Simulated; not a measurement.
# K on Rh(111): change of the work function, part 3 of 4

Aim: the work function of Rh(111) at several coverages of K (fcc site), and the dipole that each adsorbate carries.

Plane-wave DFT, PBE, built-in PAW.

So far, work function, upper face (eV): step 2 (the clean slab) 5.17; step 3 (37 atoms, coverage 0.111 ML, cell 3x3) 2.11.

**4. Adsorbate added, k-mesh 6×6×1, coverage 0.25 ML**

System of this step: KRh16 (K/Rh(111)). The cell holds 17 atoms: 16 Rh and 1 K. Cell: a = 5.374 Å, b = 5.374 Å, c = 27.771 Å, α = 90.0°, β = 90.0°, γ = 60.0°. Vacuum lies along c.

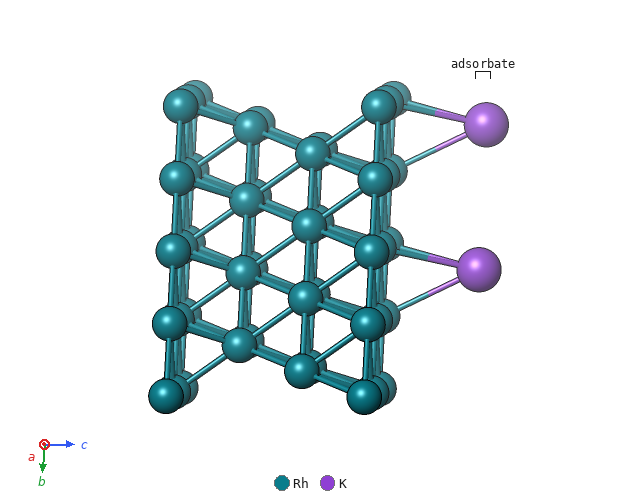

The cell of this step (rhodium blue, potassium purple). 1×2×1 cells are drawn. Some periodic images of atoms are drawn too.

Another coverage, to see how the dipoles act on each other as their distance changes.

input.yaml

```yaml
crystal:
  lattice:
    - [5.374011537, -1.0e-10, 0.0]
    - [2.6870057685, 4.6540305112, 0.0]
    - [0.0, 0.0, 27.7707927341]
  atoms:
    - { symbol: Rh, position: [0.0, 0.0, 0.324081494] }
    - { symbol: Rh, position: [0.1666666667, 0.1666666667, 0.4030828766] }
    - { symbol: Rh, position: [0.3333333333, 0.3333333333, 0.4819483614] }
    - { symbol: Rh, position: [0.0, 0.0, 0.5607981962] }
    - { symbol: Rh, position: [0.0, 0.5, 0.324081494] }
    - { symbol: Rh, position: [0.1666666667, 0.6666666667, 0.4030828766] }
    - { symbol: Rh, position: [0.3333333333, 0.8333333333, 0.4819483614] }
    - { symbol: Rh, position: [0.0, 0.5, 0.5607981962] }
    - { symbol: Rh, position: [0.5, 0.0, 0.324081494] }
    - { symbol: Rh, position: [0.6666666667, 0.1666666667, 0.4030828766] }
    - { symbol: Rh, position: [0.8333333333, 0.3333333333, 0.4819483614] }
    - { symbol: Rh, position: [0.5, 0.0, 0.5607981962] }
    - { symbol: Rh, position: [0.5, 0.5, 0.324081494] }
    - { symbol: Rh, position: [0.6666666667, 0.6666666667, 0.4030828766] }
    - { symbol: Rh, position: [0.8333333333, 0.8333333333, 0.4819483614] }
    - { symbol: Rh, position: [0.5, 0.5, 0.5607981962] }
    - { symbol: K, position: [0.1666666667, 0.1666666667, 0.675918506] }
kpoints:
  mp_grid: { grid: [6, 6, 1] }
hamiltonian:
  xc: pbe
scf:
  occupations: { method: fermi_dirac, width: 0.1 }
  convergence: { dr2_threshold: 1.0e-08 }
efield:
  axis: 3
  dipole_correction: true
  ramp_position: 0.97
  ramp_width: 0.06
relax:
  f_tol: 0.02
  max_steps: 60
  constraints: [{ sites: [0, 1, 4, 5, 8, 9, 12, 13] }]
output:
  dos: { projected: true, e_range: [-8, 4] }
  write_potential: true
  write_density: true
  volumetric_format: npy
  elf: true
```

Launch:

```sh
> dft run input.yaml --threads 4 --pin off --max-ram 16384MiB --backend cpu --events-out ev --progress --plain --runs-dir out
```

Numbers of over 12 decimals in the logs are rounded to 6 here.

The program printed:

```text
[...]
Crystal: 17 atoms, lattice volume = 694.570 Å³
Basis set: ecut = 420 eV, 13503 PW (Γ), exchange–correlation on 72×72×384 points (8 copies of the dense FFT grid, shifted against one another)
Bands: 169, of which v1, the nominal top of the filled ones, is band 141 counted from 1 (140 counted from 0)
Symmetry: 6 space group operations
[...]
k-points: 7 of 36 (time reversal used)
[...]
SCF iter   1: F=—  HF=-103979.020017 eV  |F-HF|=—  |Δ(HF+E_count)|=         —  Δρ=5.53e-3  dr2=8.75e-1  ethr=1.77e-3  p=0.426 e·Å  D=1.11e-1 V/Å  ΔV_dip=-3.08 eV  dr2_dipole=9.80e-2  V_vac-E_F(+/−)=1.91/4.99 eV  ⟨swp⟩=7.9  Hψ=5075  notcnv=0  defer=10
[...]
SCF iter  12: F=-103979.027848 eV  HF=-103979.027848 eV  |F-HF|=8.34e-9  |Δ(HF+E_count)|=   3.24e-8  Δρ=6.59e-7  dr2=6.13e-9  ethr=3.56e-12  p=0.429 e·Å  D=1.12e-1 V/Å  ΔV_dip=-3.10 eV  dr2_dipole=7.54e-11  V_vac-E_F(+/−)=2.07/5.17 eV  ⟨swp⟩=14.4  Hψ=8484  notcnv=0
SCF 1 converged in 12 iterations: F = -103979.027848 eV  dr2 = 6.13e-9
[...]
relax step   1: F+E_penalty+E_count = -103979.02784808 eV  Δ(F+E_penalty+E_count) = +0.000e0 eV  max|allowed force component| = 5.469e-1 eV/Å  Δτ_max = 0.0000 Å  (12 SCF iters, accepted)
[...]
SCF iter  12: F=-103979.081174 eV  HF=-103979.081174 eV  |F-HF|=4.05e-9  |Δ(HF+E_count)|=   5.28e-9  Δρ=4.91e-7  dr2=5.86e-9  ethr=3.56e-12  p=0.441 e·Å  D=1.15e-1 V/Å  ΔV_dip=-3.19 eV  dr2_dipole=6.44e-10  V_vac-E_F(+/−)=1.98/5.17 eV  ⟨swp⟩=11.9  Hψ=8272  notcnv=0
SCF 2 converged in 12 iterations: F = -103979.081174 eV  dr2 = 5.86e-9
[...]
relax step   2: F+E_penalty+E_count = -103979.08117378 eV  Δ(F+E_penalty+E_count) = -5.333e-2 eV  max|allowed force component| = 4.747e-1 eV/Å  Δτ_max = 0.0840 Å  (12 SCF iters, accepted)
[...]
SCF iter   1: F=—  HF=-103979.163963 eV  |F-HF|=—  |Δ(HF+E_count)|=         —  Δρ=3.46e-3  dr2=8.51e-1  ethr=2.60e-4  p=0.441 e·Å  D=1.15e-1 V/Å  ΔV_dip=-3.19 eV  dr2_dipole=1.59e-1  V_vac-E_F(+/−)=1.99/5.19 eV  ⟨swp⟩=1.0  Hψ=3669  notcnv=0  defer=31
[...]
eigensolver tolerance schedule calibrated: the retry pair's looser diagonalisation under-reported the residual by θ = 0.14 (0.13/decade); ethr = c·dr2/N_el runs at the constant in force after the calibration composes with the one it found (an armed cap, an earlier calibration), c = 5.7e-2
[...]
SCF iter   2: F=—  HF=-103979.150450 eV  |F-HF|=—  |Δ(HF+E_count)|=   1.35e-2  Δρ=1.09e-3  dr2=1.18e-2  ethr=1.74e-4  p=0.461 e·Å  D=1.20e-1 V/Å  ΔV_dip=-3.33 eV  dr2_dipole=7.30e-4  V_vac-E_F(+/−)=1.84/5.17 eV  ⟨swp⟩=2.1  Hψ=1849  notcnv=0  defer=31
[...]
SCF iter  12: F=-103979.150843 eV  HF=-103979.150843 eV  |F-HF|=7.81e-9  |Δ(HF+E_count)|=   3.78e-9  Δρ=3.78e-7  dr2=2.21e-9  ethr=2.05e-12  p=0.469 e·Å  D=1.22e-1 V/Å  ΔV_dip=-3.39 eV  dr2_dipole=2.52e-10  V_vac-E_F(+/−)=1.78/5.17 eV  ⟨swp⟩=15.9  Hψ=8536  notcnv=0
SCF 3 converged in 12 iterations: F = -103979.150843 eV  dr2 = 2.21e-9
[...]
relax step   3: F+E_penalty+E_count = -103979.15084334 eV  Δ(F+E_penalty+E_count) = -6.967e-2 eV  max|allowed force component| = 2.006e-1 eV/Å  Δτ_max = 0.1933 Å  (12 SCF iters, accepted)
[...]
relax step   4: F+E_penalty+E_count = -103979.15869416 eV  Δ(F+E_penalty+E_count) = -7.851e-3 eV  max|allowed force component| = 1.323e-1 eV/Å  Δτ_max = 0.1706 Å  (11 SCF iters, accepted)
SCF iter   1: F=—  HF=-103979.161604 eV  |F-HF|=—  |Δ(HF+E_count)|=         —  Δρ=8.86e-4  dr2=3.96e-2  ethr=9.69e-5  p=0.492 e·Å  D=1.28e-1 V/Å  ΔV_dip=-3.56 eV  dr2_dipole=7.17e-3  V_vac-E_F(+/−)=1.61/5.17 eV  ⟨swp⟩=3.4  Hψ=2036  notcnv=0  defer=29
[...]
SCF iter  10: F=-103979.162575 eV  HF=-103979.162575 eV  |F-HF|=1.04e-8  |Δ(HF+E_count)|=   2.27e-8  Δρ=7.78e-7  dr2=7.02e-9  ethr=3.56e-12  p=0.485 e·Å  D=1.26e-1 V/Å  ΔV_dip=-3.51 eV  dr2_dipole=8.77e-10  V_vac-E_F(+/−)=1.66/5.17 eV  ⟨swp⟩=14.4  Hψ=8720  notcnv=0
SCF 5 converged in 10 iterations: F = -103979.162575 eV  dr2 = 7.02e-9
relax step   5: F+E_penalty+E_count = -103979.16257458 eV  Δ(F+E_penalty+E_count) = -3.880e-3 eV  max|allowed force component| = 1.449e-2 eV/Å  Δτ_max = 0.0534 Å  (10 SCF iters, accepted)
[...]
SCF converged after 10 iterations
Free energy (F): -103979.162575 eV
[...]
Internal energy: -103978.272763 eV  (E = F + TS)
E sigma→0 (E₀):  -103978.717669 eV
Entropy (-TS):   -0.889812 eV (-52.342 meV/atom)
Fermi energy:    5.248268 eV
Dipole field:    D = 0.126296 V/Å  (p = 0.484779 e·Å, saw-weighted, corrected)
Work function:   Φ+ = 1.6610 eV   Φ− = 5.1684 eV
[...]
--- Forces (eV/Å), atoms counted from 1 ---
  atom   1  Rh     0.00518626     0.00299429     0.04918633
  atom   2  Rh     0.00000000    -0.00000000     0.00005130
  atom   3  Rh    -0.00119208    -0.00068825    -0.00016320
  atom   4  Rh    -0.00158048    -0.00091249    -0.00184565
  atom   5  Rh    -0.00000000    -0.00598857     0.04918633
  atom   6  Rh     0.04455286    -0.02572260    -0.07052883
  atom   7  Rh     0.00000000     0.00137649    -0.00016320
  atom   8  Rh     0.00000000     0.00182498    -0.00184565
  atom   9  Rh    -0.00518626     0.00299429     0.04918633
  atom  10  Rh     0.00000000     0.05144521    -0.07052883
  atom  11  Rh     0.00119208    -0.00068825    -0.00016320
  atom  12  Rh     0.00158048    -0.00091249    -0.00184565
  atom  13  Rh     0.00000000    -0.00000000     0.05583558
  atom  14  Rh    -0.04455286    -0.02572260    -0.07052883
  atom  15  Rh    -0.00000000     0.00000000    -0.00343108
  atom  16  Rh    -0.00000000     0.00000000     0.00306666
  atom  17  K      0.00000000    -0.00000000     0.01449390
  max |Σ_I F_I| component: 3.77e-5 eV/Å
--- Band table (eV; the first three rows and the last of 7) ---
  k-point 0: bands = [... 137 lower, 5.5997, 5.6110, 5.7074, 5.7074, 5.8530, 5.8530, 5.8579, 6.0140, ... 24 higher]
  k-point 1: bands = [... 137 lower, 5.4445, 5.4999, 5.5207, 5.5276, 5.5965, 5.6360, 5.6425, 5.7214, ... 24 higher]
  k-point 2: bands = [... 137 lower, 4.8327, 4.9736, 5.1552, 5.1991, 5.2305, 5.3111, 5.3421, 5.3608, ... 24 higher]
  k-point 6: bands = [... 137 lower, 4.9815, 4.9990, 5.0357, 5.0400, 5.0476, 5.3689, 5.3773, 5.4036, ... 24 higher]
--- Relaxed structure (5 steps of the walk, 5 accepted, 0 SCFs on fresh bases) ---
  F+E_penalty+E_count = -103979.16257458 eV   max|allowed force component| = 1.449e-2 eV/Å
  atoms:
[...]
- { symbol: Rh, position: [0.166667, 0.166667, 0.4030828766] }
    - { symbol: Rh, position: [0.333498, 0.333498, 0.482434] }
    - { symbol: Rh, position: [-0.00149034, -0.00149034, 0.560847] }
    - { symbol: Rh, position: [0.0, 0.500000, 0.324081494] }
    - { symbol: Rh, position: [0.166667, 0.666667, 0.4030828766] }
    - { symbol: Rh, position: [0.333498, 0.833004, 0.482434] }
    - { symbol: Rh, position: [-0.00149034, 0.502981, 0.560847] }
    - { symbol: Rh, position: [0.500000, -1.7959490103280128e-17, 0.324081494] }
    - { symbol: Rh, position: [0.666667, 0.166667, 0.4030828766] }
    - { symbol: Rh, position: [0.833004, 0.333498, 0.482434] }
    - { symbol: Rh, position: [0.502981, -0.00149034, 0.560847] }
    - { symbol: Rh, position: [0.500000, 0.500000, 0.324081494] }
    - { symbol: Rh, position: [0.666667, 0.666667, 0.4030828766] }
    - { symbol: Rh, position: [0.833333, 0.833333, 0.481380] }
    - { symbol: Rh, position: [0.500000, 0.500000, 0.562771] }
    - { symbol: K, position: [0.166667, 0.166667, 0.661710] }
```

The job ended after 2.4 min (4 threads of Arm Neoverse V1, shared host; peak memory 2.8 GiB; 9.6 min of CPU time).

The steps of the relaxation:

```tsv
step	energy less that of the first step (eV)	largest force component (eV/Å)
1	0.0000	0.5469
2	-0.0533	0.4747
3	-0.1230	0.2006
4	-0.1308	0.1323
5	-0.1347	0.0145
```

Forces are held to the 6 operations that the run works with; a distortion that breaks them can't arise in this run.

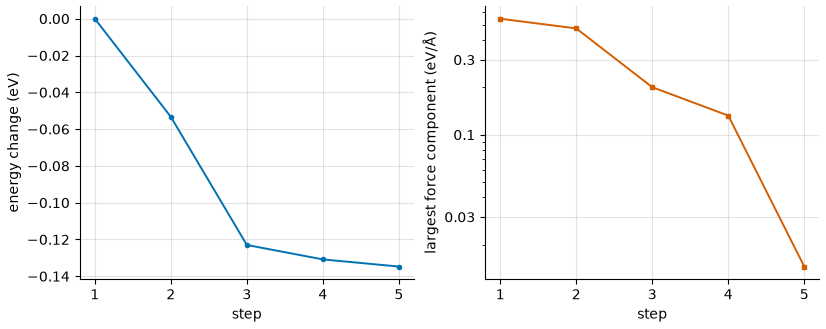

Energy and largest force along the relaxation.

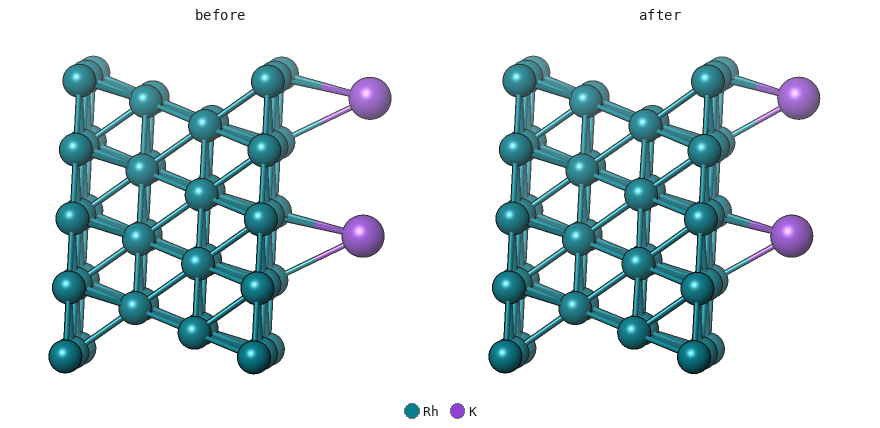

The structure before and after the relaxation, drawn at the same scale.

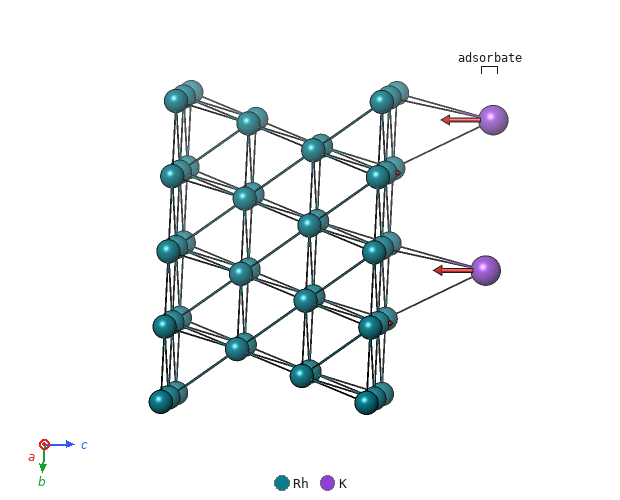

Displacements in the relaxation, exaggerated; the longest in the cell stands for 0.39 Å. 1×2×1 cells are drawn. Some periodic images of atoms are drawn too.

The atoms that moved most (Å):

```tsv
atom	dx	dy	dz	length
K17	0.000	0.000	-0.395	0.395
Rh16	0.000	0.000	0.055	0.055
Rh15	0.000	0.000	-0.016	0.016
Rh4	-0.012	-0.007	0.001	0.014
Rh8	0.000	0.014	0.001	0.014
Rh12	0.012	-0.007	0.001	0.014
Rh3	0.001	0.001	0.013	0.014
Rh7	0.000	-0.002	0.013	0.014
```

Final coordinates:

```xyz
17
Lattice="5.3740 0.0000 0.0000 2.6870 4.6540 0.0000 0.0000 0.0000 27.7708" Properties=species:S:1:pos:R:3
Rh    0.0000    0.0000    9.0000
Rh    1.3435    0.7757   11.1939
Rh    2.6883    1.5521   13.3976
Rh   -0.0120   -0.0069   15.5752
Rh    1.3435    2.3270    9.0000
Rh    2.6870    3.1027   11.1939
Rh    4.0305    3.8768   13.3976
Rh    1.3435    2.3409   15.5752
Rh    2.6870    0.0000    9.0000
Rh    4.0305    0.7757   11.1939
Rh    5.3727    1.5521   13.3976
Rh    2.6990   -0.0069   15.5752
Rh    4.0305    2.3270    9.0000
Rh    5.3740    3.1027   11.1939
Rh    6.7175    3.8784   13.3683
Rh    4.0305    2.3270   15.6286
K     1.3435    0.7757   18.3762
```

Numbers from this step:

* energy at zero smearing: -103978.7177 eV
* work function, upper face: 1.661 eV
* work function, lower face: 5.168 eV
* dipole along the normal: 0.4848 e·Å
* step between the vacuum levels: -3.507 eV

Running mean over 2.194 Å of the planar mean; the ramp of the sawtooth is left out. The electron's electrostatic potential energy less the Fermi level by z:

```tsv
z (Å)	electron's electrostatic potential energy less the Fermi level (eV)
4	5.17
6	5.10
8	-5.56
10	-13.1
12	-13.2
14	-13.1
16	-11.7
18	-0.216
20	0.771
22	1.58
24	1.65
```

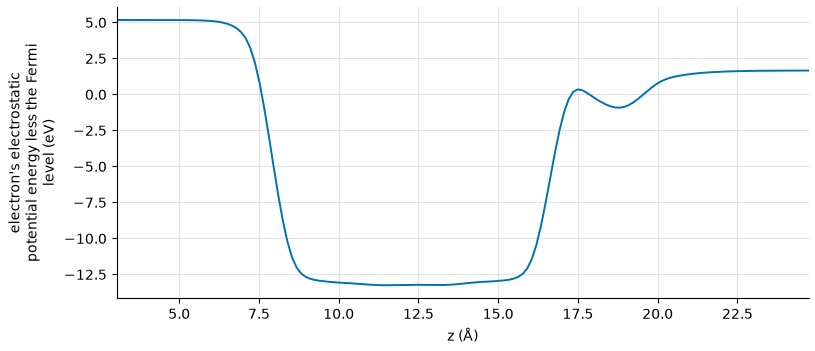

Electron's electrostatic potential energy less the Fermi level, plotted against z.

(Continued in part 4 of 4.)

[Logs are printed without paths, hosts, clocks, repeated set-up lines and the standing remarks that a program may print on its own settings, such as how far it seeks lower states.]

[Hosts, paths, dates, database ids (printed as entryN), source tags and the programs' standing remarks are cut or masked in the printed files.]

[Maps of the electrostatic potential energy from the program leave out the sawtooth potential of an applied field or a dipole correction, so their vacuum need not be flat; planar profiles and work functions include it.]
